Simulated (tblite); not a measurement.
Geometry relaxation, with input and output: C2F6 (charge +1)

C2F6, charge +1, multiplicity 2, computed with GFN2-xTB geometry optimisation, gas phase (tblite 0.8.0).

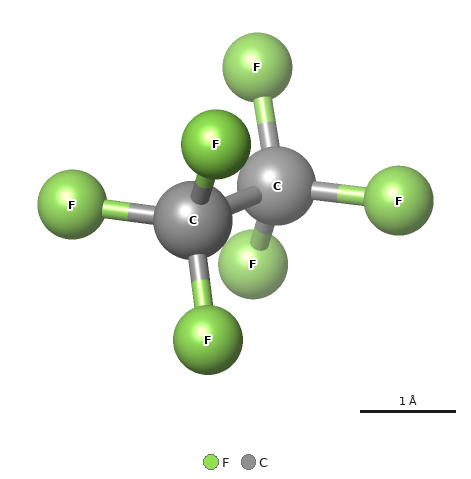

*The structure as given in the input (ball-and-stick view, seen at a tilt).*

Bond lengths as drawn: C–C 1.53 Å and C–F 1.31 to 1.34 Å.

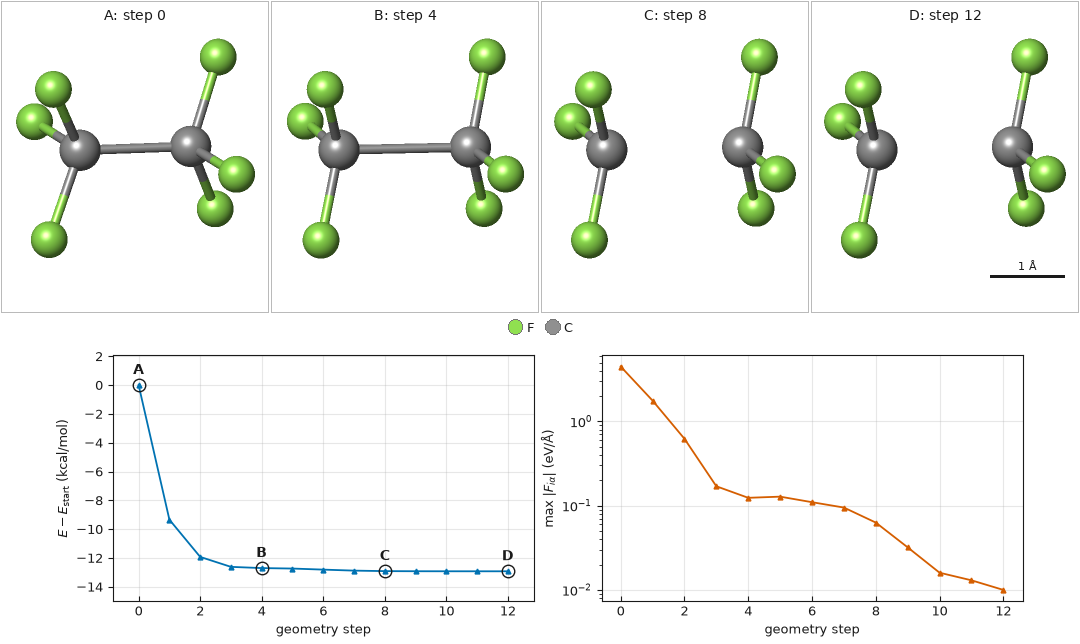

*Frames of the relaxation (ball-and-stick view, seen at a tilt) above the curves, on which the letters mark them (steps are counted from 0).*

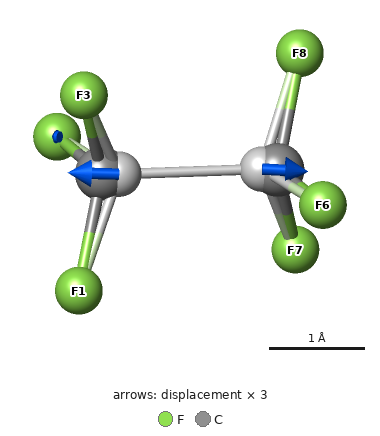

*Start (faint) and end (solid) with the displacements as blue arrows, magnified 3 times (ball-and-stick view, seen at a tilt). The two geometries are laid on each other by the best rigid fit.*

Over 12 geometry steps the energy falls by 12.9 kcal/mol. Largest force component: 4.5 eV/Å at the start, 0.01 eV/Å at the end. C2 moves most after the best rigid fit: 0.18 Å. Largest moves by element: C 0.18 Å, F 0.03 Å. Among the contacts that change: C2–C5 1.529 → 1.870 Å, C5–F6 1.339 → 1.287 Å, C2–F3 1.332 → 1.287 Å, C2–F4 1.322 → 1.287 Å. Among the angles that change: F3–C2–F4 107.1° → 114.7°, F6–C5–F7 107.6° → 114.7°, F6–C5–F8 109.1° → 114.6°. (Atoms are counted from 1 in the order of the input.)

The input and output of the run follow.

**Input file**
```
{"job": {"kind": "relax", "xc": "GFN2-xTB", "basis": "xTB"}, "charge": 1, "multiplicity": 2}
F      1.399700    -0.312300    -1.028700
C      0.748500    -0.066500     0.097400
F      1.256100     1.026600     0.663500
F      0.972400    -1.073500     0.924200
C     -0.757900     0.075700    -0.121300
F     -0.982300     1.106100    -0.946300
F     -1.229800    -1.014500    -0.706000
F     -1.370500     0.295900     1.019100
```

The first line tells a small driver script what to run in tblite; the rest is the geometry in Å.

Run as:
```bash
OMP_NUM_THREADS=1 python <driver script> task.json out
```

**Log**
```
step      E/eV     max force
  0    -870.51669    4.597
  1    -870.92171    1.845
  2    -871.03376    0.664
  3    -871.06374    0.179
  4    -871.06742    0.124
  5    -871.06883    0.130
  6    -871.07205    0.128
  7    -871.07506    0.109
  8    -871.07656    0.065
  9    -871.07691    0.034
 10    -871.07703    0.018
 11    -871.07707    0.013
 12    -871.07709    0.010
```

**Trajectory as extended XYZ (Å, eV, eV/Å), 13 frames, from step=0 to step=12**
```
8
Properties=species:S:1:pos:R:3:forces:R:3 step=0 energy=-870.51669
F     1.3997   -0.3123   -1.0287   -0.8440   0.2820   0.2490
C     0.7485   -0.0665    0.0974    4.4910  -0.3840   0.9010
F     1.2561    1.0266    0.6635   -0.7880  -0.3050  -0.4880
F     0.9724   -1.0735    0.9242   -0.5720   0.0880  -0.1830
C    -0.7579    0.0757   -0.1213   -3.8860   0.7280  -1.2650
F    -0.9823    1.1061   -0.9463    0.5200  -0.5130   0.5650
F    -1.2298   -1.0145   -0.7060    0.5430   0.2910   0.4560
F    -1.3705    0.2959    1.0191    0.5360  -0.1860  -0.2350
8
Properties=species:S:1:pos:R:3:forces:R:3 step=1 energy=-870.92171
F     1.3877   -0.3082   -1.0252   -0.2360   0.0930  -0.3320
C     0.8127   -0.0720    0.1103    1.7690  -0.2440   0.4630
F     1.2449    1.0223    0.6565   -0.2470   0.3140  -0.0740
F     0.9643   -1.0722    0.9216   -0.2610  -0.3350   0.1970
C    -0.8135    0.0861   -0.1394   -1.5320   0.2860  -0.4720
F    -0.9749    1.0988   -0.9382    0.2040   0.1690  -0.0200
F    -1.2221   -1.0103   -0.6995    0.1500  -0.2170   0.0980
F    -1.3628    0.2932    1.0157    0.1530  -0.0660   0.1400
8
Properties=species:S:1:pos:R:3:forces:R:3 step=2 energy=-871.03376
F     1.3816   -0.3059   -1.0325   -0.0100   0.0290  -0.2670
C     0.8566   -0.0778    0.1215    0.6230  -0.1760   0.1490
F     1.2386    1.0291    0.6544    0.0070   0.3450   0.0570
F     0.9579   -1.0798    0.9259   -0.0440  -0.2980   0.2070
C    -0.8515    0.0932   -0.1512   -0.5360   0.0080  -0.0320
F    -0.9698    1.1022   -0.9382    0.0150   0.3680  -0.2270
F    -1.2182   -1.0150   -0.6969   -0.0340  -0.2630  -0.0290
F    -1.3589    0.2916    1.0187   -0.0220  -0.0130   0.1420
8
Properties=species:S:1:pos:R:3:forces:R:3 step=3 energy=-871.06374
F     1.3793   -0.3045   -1.0401    0.0650   0.0100  -0.0590
C     0.8847   -0.0835    0.1283    0.1700  -0.0250   0.0510
F     1.2366    1.0383    0.6548    0.0690   0.0660   0.0090
F     0.9549   -1.0882    0.9315    0.0900  -0.1130   0.0860
C    -0.8757    0.0957   -0.1557   -0.1390   0.0460  -0.0630
F    -0.9678    1.1109   -0.9429   -0.0570   0.1030  -0.0610
F    -1.2176   -1.0218   -0.6966   -0.0940  -0.0960  -0.0220
F    -1.3580    0.2908    1.0224   -0.1030   0.0090   0.0590
8
Properties=species:S:1:pos:R:3:forces:R:3 step=4 energy=-871.06742
F     1.3797   -0.3039   -1.0427    0.0770   0.0050   0.0340
C     0.8954   -0.0852    0.1311    0.0420  -0.0260   0.0220
F     1.2372    1.0413    0.6549    0.0900  -0.0220   0.0000
F     0.9557   -1.0921    0.9342    0.1240  -0.0050   0.0090
C    -0.8849    0.0975   -0.1585   -0.0600  -0.0010  -0.0080
F    -0.9683    1.1143   -0.9446   -0.0830   0.0260  -0.0180
F    -1.2190   -1.0249   -0.6968   -0.0940   0.0150   0.0000
F    -1.3596    0.2907    1.0243   -0.0970   0.0080  -0.0390
8
Properties=species:S:1:pos:R:3:forces:R:3 step=5 energy=-871.06883
F     1.3811   -0.3035   -1.0431    0.0770  -0.0010   0.0560
C     0.9003   -0.0864    0.1326    0.0030  -0.0040   0.0040
F     1.2389    1.0420    0.6549    0.0870  -0.0530  -0.0010
F     0.9582   -1.0935    0.9352    0.1280   0.0190  -0.0060
C    -0.8896    0.0980   -0.1596   -0.0260   0.0050  -0.0070
F    -0.9699    1.1160   -0.9456   -0.0830  -0.0190   0.0090
F    -1.2211   -1.0256   -0.6968   -0.0910   0.0420   0.0000
F    -1.3618    0.2908    1.0241   -0.0950   0.0110  -0.0540
8
Properties=species:S:1:pos:R:3:forces:R:3 step=6 energy=-871.07205
F     1.3866   -0.3029   -1.0422    0.0670  -0.0160   0.0660
C     0.9106   -0.0888    0.1356   -0.0470   0.0200  -0.0210
F     1.2452    1.0420    0.6549    0.0710  -0.0770   0.0100
F     0.9673   -1.0962    0.9375    0.1100   0.0570  -0.0330
C    -0.8999    0.0996   -0.1623    0.0200  -0.0040   0.0120
F    -0.9757    1.1188   -0.9473   -0.0700  -0.0760   0.0360
F    -1.2284   -1.0262   -0.6969   -0.0710   0.0800  -0.0060
F    -1.3694    0.2913    1.0224   -0.0800   0.0170  -0.0650
8
Properties=species:S:1:pos:R:3:forces:R:3 step=7 energy=-871.07506
F     1.3946   -0.3027   -1.0398    0.0410  -0.0300   0.0400
C     0.9196   -0.0910    0.1383   -0.0470   0.0360  -0.0360
F     1.2543    1.0403    0.6554    0.0370  -0.0620   0.0260
F     0.9802   -1.0978    0.9394    0.0650   0.0610  -0.0350
C    -0.9099    0.1009   -0.1647    0.0360  -0.0070   0.0260
F    -0.9841    1.1206   -0.9487   -0.0370  -0.0950   0.0390
F    -1.2385   -1.0251   -0.6974   -0.0410   0.0760  -0.0210
F    -1.3800    0.2924    1.0192   -0.0540   0.0220  -0.0390
8
Properties=species:S:1:pos:R:3:forces:R:3 step=8 energy=-871.07656
F     1.4012   -0.3032   -1.0374    0.0130  -0.0310   0.0000
C     0.9238   -0.0917    0.1393   -0.0150   0.0270  -0.0280
F     1.2614    1.0380    0.6563    0.0060  -0.0210   0.0340
F     0.9905   -1.0978    0.9400    0.0170   0.0400  -0.0240
C    -0.9150    0.1014   -0.1654    0.0220  -0.0130   0.0320
F    -0.9908    1.1203   -0.9491   -0.0040  -0.0630   0.0170
F    -1.2464   -1.0230   -0.6983   -0.0130   0.0420  -0.0280
F    -1.3886    0.2937    1.0163   -0.0260   0.0210  -0.0030
8
Properties=species:S:1:pos:R:3:forces:R:3 step=9 energy=-871.07691
F     1.4031   -0.3039   -1.0367    0.0000  -0.0220  -0.0140
C     0.9235   -0.0913    0.1388    0.0070   0.0170  -0.0170
F     1.2634    1.0369    0.6572   -0.0050   0.0000   0.0270
F     0.9934   -1.0969    0.9396   -0.0010   0.0180  -0.0110
C    -0.9149    0.1011   -0.1648    0.0060  -0.0110   0.0240
F    -0.9925    1.1191   -0.9489    0.0100  -0.0320   0.0020
F    -1.2485   -1.0217   -0.6990   -0.0030   0.0150  -0.0230
F    -1.3912    0.2944    1.0156   -0.0130   0.0150   0.0130
8
Properties=species:S:1:pos:R:3:forces:R:3 step=10 energy=-871.07703
F     1.4031   -0.3046   -1.0369   -0.0050  -0.0100  -0.0140
C     0.9225   -0.0907    0.1380    0.0160   0.0070  -0.0060
F     1.2633    1.0366    0.6580   -0.0070   0.0070   0.0150
F     0.9934   -1.0961    0.9391   -0.0050   0.0050  -0.0040
C    -0.9137    0.1007   -0.1639   -0.0050  -0.0070   0.0130
F    -0.9923    1.1179   -0.9487    0.0130  -0.0110  -0.0040
F    -1.2486   -1.0210   -0.6997    0.0000   0.0010  -0.0130
F    -1.3915    0.2948    1.0158   -0.0070   0.0080   0.0130
8
Properties=species:S:1:pos:R:3:forces:R:3 step=11 energy=-871.07707
F     1.4028   -0.3050   -1.0373   -0.0050  -0.0020  -0.0080
C     0.9223   -0.0903    0.1376    0.0130   0.0020  -0.0010
F     1.2628    1.0367    0.6585   -0.0040   0.0060   0.0060
F     0.9929   -1.0957    0.9388   -0.0020   0.0000  -0.0010
C    -0.9132    0.1004   -0.1633   -0.0080  -0.0030   0.0050
F    -0.9917    1.1172   -0.9487    0.0120  -0.0020  -0.0040
F    -1.2482   -1.0208   -0.7001   -0.0010  -0.0030  -0.0040
F    -1.3914    0.2950    1.0162   -0.0050   0.0030   0.0070
8
Properties=species:S:1:pos:R:3:forces:R:3 step=12 energy=-871.07709
F     1.4026   -0.3052   -1.0376   -0.0040   0.0030  -0.0020
C     0.9227   -0.0901    0.1375    0.0050   0.0000   0.0010
F     1.2626    1.0369    0.6588   -0.0010   0.0020   0.0000
F     0.9927   -1.0955    0.9387    0.0020  -0.0010  -0.0010
C    -0.9134    0.1002   -0.1630   -0.0060  -0.0010   0.0010
F    -0.9913    1.1169   -0.9487    0.0100   0.0000  -0.0020
F    -1.2482   -1.0208   -0.7003   -0.0020  -0.0020   0.0010
F    -1.3915    0.2952    1.0164   -0.0030   0.0000   0.0010
```

**Summary**

- outcome: converged
- total energy: −871.0771 eV
- hardware: 1 CPU thread, shared host
- peak memory: 0.4 GiB

**Remarks**

The bonding changed during the run.

Cost: the GFN2-xTB geometry optimisation behind this (8 atoms in its input) needed 0.09 s of wall time on one thread of Arm Neoverse N1. The machine was shared with other jobs, which can slow a run.
